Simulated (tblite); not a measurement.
## Geometry relaxation, with input and output: CH5F2O3Si3

CH5F2O3Si3, multiplicity 2, SMILES F[C](F)[SiH]1O[SiH2]O[SiH2]O1, computed with GFN2-xTB geometry optimisation, gas phase (tblite 0.8.0).

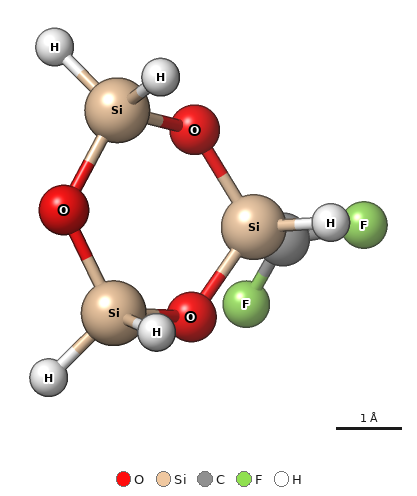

*The structure as given in the input (ball-and-stick view, seen at a tilt).*

Bond lengths as drawn: C–F 1.30 to 1.31 Å, C–Si 1.86 Å, H–Si 1.42 to 1.45 Å and O–Si 1.76 to 1.79 Å.

**Summary**

- outcome: converged
- total energy: −865.6510 eV
- hardware: 1 CPU thread, shared host
- wall time: 5.3 s
- peak memory: 0.18 GiB

**The input**
```
{"job": {"kind": "relax", "xc": "GFN2-xTB", "basis": "xTB"}, "charge": 0, "multiplicity": 2}
O      0.550973    -0.219690     1.186729
Si    -0.195276     0.432390     2.683037
O     -1.972821     0.384149     2.510942
Si    -2.855689    -0.857400     1.618352
O     -1.912780    -1.421587     0.231983
Si    -0.154380    -1.509313     0.213994
C      0.454629    -1.312105    -1.535519
F      1.354902    -2.166825    -1.938407
F     -0.455616    -1.002889    -2.405173
H      0.248992     1.795515     2.872117
H      0.209810    -0.352193     3.802374
H     -4.100672    -0.320558     1.178834
H     -3.139090    -1.986206     2.480546
H      0.266551    -2.767147     0.717012
```

The first line tells a small driver script what to run in tblite; the rest is the geometry in Å.

Launched with:
```bash
OMP_NUM_THREADS=1 python <driver script> task.json out
```

**The program's output**
```
step      E/eV     max force
  0    -863.63986    3.549
  1    -864.40605    2.454
  2    -865.00372    1.799
  3    -865.13327    0.867
  4    -865.27579    0.501
  5    -865.29489    0.483
  6    -865.38125    0.776
  7    -865.43790    0.883
  8    -865.48063    0.493
  9    -865.49037    0.164
 10    -865.49364    0.172
 11    -865.49790    0.264
 12    -865.50372    0.300
 13    -865.50875    0.195
 14    -865.51231    0.160
 15    -865.51583    0.221
 16    -865.52133    0.308
 17    -865.52877    0.364
 18    -865.53581    0.290
 19    -865.54071    0.185
 20    -865.54506    0.220
 21    -865.55049    0.306
 22    -865.55776    0.326
 23    -865.56598    0.244
 24    -865.57319    0.186
 25    -865.57800    0.169
 26    -865.58131    0.151
 27    -865.58460    0.155
 28    -865.58840    0.183
 29    -865.59229    0.249
 30    -865.59591    0.207
 31    -865.59850    0.130
 32    -865.60017    0.100
 33    -865.60168    0.119
 34    -865.60415    0.160
 35    -865.60680    0.140
 36    -865.60951    0.146
 37    -865.61180    0.132
 38    -865.61383    0.136
 39    -865.61523    0.093
 40    -865.61595    0.059
 41    -865.61648    0.063
 42    -865.61716    0.095
 43    -865.61816    0.115
 44    -865.61922    0.086
 45    -865.61988    0.059
 46    -865.62036    0.066
 47    -865.62093    0.083
 48    -865.62164    0.078
 49    -865.62233    0.058
 50    -865.62298    0.055
 51    -865.62384    0.085
 52    -865.62510    0.114
 53    -865.62668    0.126
 54    -865.62769    0.106
 55    -865.62918    0.083
 56    -865.63036    0.104
 57    -865.63238    0.163
 58    -865.63502    0.175
 59    -865.63747    0.163
 60    -865.63915    0.117
 61    -865.64026    0.166
 62    -865.64072    0.095
 63    -865.64166    0.093
 64    -865.64234    0.202
 65    -865.64315    0.097
 66    -865.64389    0.046
 67    -865.64428    0.031
 68    -865.64441    0.066
 69    -865.64467    0.042
 70    -865.64484    0.049
 71    -865.64543    0.041
 72    -865.64570    0.044
 73    -865.64614    0.044
 74    -865.64648    0.039
 75    -865.64671    0.039
 76    -865.64688    0.043
 77    -865.64709    0.028
 78    -865.64748    0.037
 79    -865.64766    0.034
 80    -865.64800    0.036
 81    -865.64820    0.030
 82    -865.64834    0.028
 83    -865.64845    0.027
 84    -865.64860    0.030
 85    -865.64877    0.042
 86    -865.64894    0.040
 87    -865.64907    0.030
 88    -865.64913    0.017
 89    -865.64917    0.017
 90    -865.64921    0.017
 91    -865.64925    0.021
 92    -865.64932    0.024
 93    -865.64943    0.029
 94    -865.64960    0.031
 95    -865.64980    0.031
 96    -865.65000    0.026
 97    -865.65019    0.028
 98    -865.65038    0.030
 99    -865.65053    0.023
100    -865.65062    0.026
101    -865.65067    0.020
102    -865.65072    0.019
103    -865.65078    0.020
104    -865.65087    0.020
105    -865.65092    0.018
106    -865.65097    0.016
107    -865.65100    0.010
108    -865.65102    0.010
109    -865.65103    0.008
110    -865.65104    0.007
```

**Trajectory as extended XYZ (Å, eV, eV/Å), 8 of the 29 frames kept, from step=0 to step=110**
```
14
Properties=species:S:1:pos:R:3:forces:R:3 step=0 energy=-863.63986
O     0.5510   -0.2197    1.1867   -2.5460  -1.0830   0.8300
Si   -0.1953    0.4324    2.6830   -1.6100  -0.6140  -2.6650
O    -1.9728    0.3841    2.5109    1.7050  -2.0490  -1.2720
Si   -2.8557   -0.8574    1.6184    2.5790   0.8500  -0.3810
O    -1.9128   -1.4216    0.2320    1.6030   0.8660   2.1760
Si   -0.1544   -1.5093    0.2140   -1.6550   2.6520   1.6820
C     0.4546   -1.3121   -1.5355   -0.3170   0.8180   2.4440
F     1.3549   -2.1668   -1.9384    0.6960  -0.7380  -1.0830
F    -0.4556   -1.0029   -2.4052   -0.5960   0.1100  -1.8510
H     0.2490    1.7955    2.8721   -0.1770   0.1580  -0.3960
H     0.2098   -0.3522    3.8024    0.0350  -0.6420   0.3510
H    -4.1007   -0.3206    1.1788   -0.2050   0.5130  -0.4380
H    -3.1391   -1.9862    2.4805    0.3330  -0.2070   0.1620
H     0.2666   -2.7671    0.7170    0.1550  -0.6330   0.4420
14
Properties=species:S:1:pos:R:3:forces:R:3 step=16 energy=-865.52133
O     0.4022   -0.3297    1.2558   -0.0030   0.2070   0.2080
Si   -0.2450    0.3446    2.6030    0.0640   0.0730  -0.1920
O    -1.8606    0.1907    2.5182   -0.0160  -0.0300  -0.0480
Si   -2.7468   -0.8478    1.6404   -0.0690  -0.0200  -0.0860
O    -1.8423   -1.4015    0.3918   -0.0880   0.0500   0.0670
Si   -0.2335   -1.4887    0.3277    0.1580  -0.2450   0.0990
C     0.3401   -1.2478   -1.4265   -0.0030   0.0700   0.0220
F     1.3316   -2.0087   -1.8952    0.0590   0.0270  -0.0270
F    -0.4711   -0.9570   -2.4369   -0.0950   0.0290  -0.1440
H     0.0435    1.7649    2.5265   -0.0010  -0.0800  -0.0210
H     0.1704   -0.4711    3.7267    0.1230   0.0120   0.1170
H    -3.8191   -0.0965    1.0233    0.0100   0.0220   0.0090
H    -2.9995   -1.9955    2.4953   -0.1070  -0.0330   0.0040
H     0.2297   -2.7596    0.8666   -0.0310  -0.0810  -0.0080
14
Properties=species:S:1:pos:R:3:forces:R:3 step=32 energy=-865.60017
O     0.4661   -0.4851    1.3347   -0.0380   0.0060   0.0180
Si   -0.2020    0.3369    2.5803   -0.0350  -0.0490  -0.0330
O    -1.7953    0.0080    2.5945   -0.0520   0.0110   0.0450
Si   -2.7583   -0.8612    1.6153    0.0200   0.0010  -0.0190
O    -1.8133   -1.5304    0.4635   -0.0060   0.0090  -0.0030
Si   -0.2016   -1.6177    0.3884    0.0250  -0.0420  -0.0330
C     0.2655   -1.1945   -1.3724    0.0450   0.0170   0.0200
F     1.3921   -1.6704   -1.9122   -0.0830   0.0510  -0.0070
F    -0.6064   -0.9608   -2.3525    0.0430  -0.0860   0.0250
H    -0.0526    1.7517    2.2860    0.0240  -0.0420  -0.0090
H     0.3597   -0.2430    3.7879   -0.0140   0.0350   0.0390
H    -3.6519    0.0435    0.9184    0.0100   0.0340  -0.0040
H    -3.3115   -1.9598    2.3904    0.0290   0.0330   0.0370
H     0.2088   -2.9210    0.8946    0.0320   0.0220  -0.0760
14
Properties=species:S:1:pos:R:3:forces:R:3 step=48 energy=-865.62164
O     0.4783   -0.5923    1.4174   -0.0050  -0.0270  -0.0650
Si   -0.2082    0.3169    2.5890   -0.0060  -0.0220   0.0430
O    -1.7957   -0.0307    2.6356    0.0200   0.0220  -0.0150
Si   -2.7524   -0.8492    1.6066    0.0140   0.0190   0.0290
O    -1.8005   -1.5894    0.5057    0.0130   0.0170  -0.0110
Si   -0.1887   -1.6548    0.3939   -0.0330   0.0350  -0.0440
C     0.2296   -1.1327   -1.3583    0.0090   0.0050  -0.0230
F     1.4063   -1.4649   -1.8996   -0.0140   0.0460   0.0420
F    -0.6718   -1.1107   -2.3416   -0.0040  -0.0200   0.0340
H    -0.0645    1.7016    2.1743    0.0210   0.0050   0.0100
H     0.3459   -0.1399    3.8521   -0.0120   0.0030  -0.0270
H    -3.5479    0.1223    0.8781   -0.0170  -0.0230  -0.0200
H    -3.3839   -1.8957    2.3900   -0.0060  -0.0040  -0.0050
H     0.2530   -2.9846    0.7735    0.0200  -0.0550   0.0510
14
Properties=species:S:1:pos:R:3:forces:R:3 step=64 energy=-865.64234
O     0.4918   -0.6321    1.4130   -0.0150  -0.0180  -0.0320
Si   -0.1804    0.2977    2.5748   -0.0090   0.0410   0.0240
O    -1.7914    0.0776    2.5454    0.0160   0.0010   0.0020
Si   -2.7555   -0.8234    1.5959   -0.0220   0.0310  -0.0140
O    -1.8135   -1.6091    0.5202    0.0100  -0.0100  -0.0110
Si   -0.2038   -1.6827    0.3989   -0.0120   0.0010  -0.0200
C     0.1624   -1.1056   -1.3459   -0.0730  -0.0400  -0.1250
F     1.4064   -1.0957   -1.8315   -0.0660   0.0060  -0.0020
F    -0.6693   -1.3934   -2.3552    0.1650   0.0300   0.1110
H     0.0912    1.6757    2.2016   -0.0190  -0.0230   0.0080
H     0.2875   -0.2244    3.8470    0.0080  -0.0030   0.0050
H    -3.6009    0.0791    0.8332    0.0370  -0.0120   0.0120
H    -3.3525   -1.8492    2.4316   -0.0170  -0.0080   0.0400
H     0.2275   -3.0182    0.7880   -0.0040   0.0040   0.0020
14
Properties=species:S:1:pos:R:3:forces:R:3 step=80 energy=-865.64800
O     0.4814   -0.6456    1.3867   -0.0260   0.0070   0.0130
Si   -0.1689    0.2856    2.5622    0.0300   0.0040  -0.0060
O    -1.7817    0.0889    2.5387    0.0010   0.0080   0.0130
Si   -2.7600   -0.8135    1.6065   -0.0020  -0.0160  -0.0080
O    -1.8339   -1.6460    0.5507   -0.0070  -0.0040  -0.0100
Si   -0.2266   -1.7061    0.3910    0.0010   0.0120   0.0070
C     0.1297   -1.1145   -1.3507   -0.0220   0.0140  -0.0100
F     1.3723   -0.8777   -1.7735    0.0110  -0.0110   0.0000
F    -0.5802   -1.5396   -2.3978    0.0240  -0.0110   0.0240
H     0.1116    1.6641    2.2005   -0.0020  -0.0210  -0.0030
H     0.2967   -0.2498    3.8309    0.0110   0.0000  -0.0170
H    -3.5726    0.0902    0.8124   -0.0070   0.0000   0.0120
H    -3.3758   -1.7980    2.4798   -0.0130   0.0010  -0.0090
H     0.2075   -3.0417    0.7794    0.0010   0.0160  -0.0070
14
Properties=species:S:1:pos:R:3:forces:R:3 step=96 energy=-865.65000
O     0.4691   -0.6251    1.3642   -0.0010  -0.0150   0.0000
Si   -0.1695    0.2832    2.5625    0.0160  -0.0020  -0.0040
O    -1.7808    0.0678    2.5655    0.0180   0.0010   0.0150
Si   -2.7695   -0.8120    1.6208    0.0230   0.0120  -0.0070
O    -1.8490   -1.6238    0.5436   -0.0120  -0.0140  -0.0090
Si   -0.2417   -1.6919    0.3797   -0.0170   0.0120  -0.0020
C     0.1312   -1.1145   -1.3648    0.0160  -0.0160  -0.0020
F     1.3797   -0.8447   -1.7520    0.0030   0.0070   0.0150
F    -0.5112   -1.6222   -2.4184   -0.0180  -0.0070   0.0080
H     0.0982    1.6631    2.1994   -0.0120   0.0020   0.0140
H     0.3349   -0.2644    3.8114   -0.0160   0.0110  -0.0140
H    -3.5840    0.1101    0.8507   -0.0060   0.0050  -0.0010
H    -3.3965   -1.8018    2.4796    0.0110  -0.0120  -0.0090
H     0.1887   -3.0275    0.7745   -0.0050   0.0170  -0.0040
14
Properties=species:S:1:pos:R:3:forces:R:3 step=110 energy=-865.65104
O     0.4643   -0.6092    1.3511   -0.0070  -0.0020   0.0000
Si   -0.1674    0.2841    2.5636   -0.0010  -0.0010   0.0000
O    -1.7759    0.0498    2.5846   -0.0020  -0.0010   0.0020
Si   -2.7696   -0.8085    1.6262    0.0000  -0.0020  -0.0010
O    -1.8604   -1.5906    0.5174    0.0030   0.0030   0.0040
Si   -0.2527   -1.6769    0.3717    0.0000   0.0000  -0.0020
C     0.1414   -1.1288   -1.3755    0.0030   0.0000   0.0020
F     1.3932   -0.8592   -1.7504    0.0020   0.0010   0.0000
F    -0.4870   -1.6596   -2.4260   -0.0030  -0.0010   0.0000
H     0.0764    1.6717    2.2145    0.0010   0.0030   0.0000
H     0.3496   -0.2659    3.8049    0.0010   0.0000  -0.0010
H    -3.5970    0.1285    0.8882    0.0020  -0.0010  -0.0010
H    -3.3796   -1.8279    2.4624    0.0020   0.0000   0.0010
H     0.1642   -3.0113    0.7841   -0.0020   0.0000  -0.0020
```

Hardware: one thread of Arm Neoverse V1. The machine was shared with other jobs.
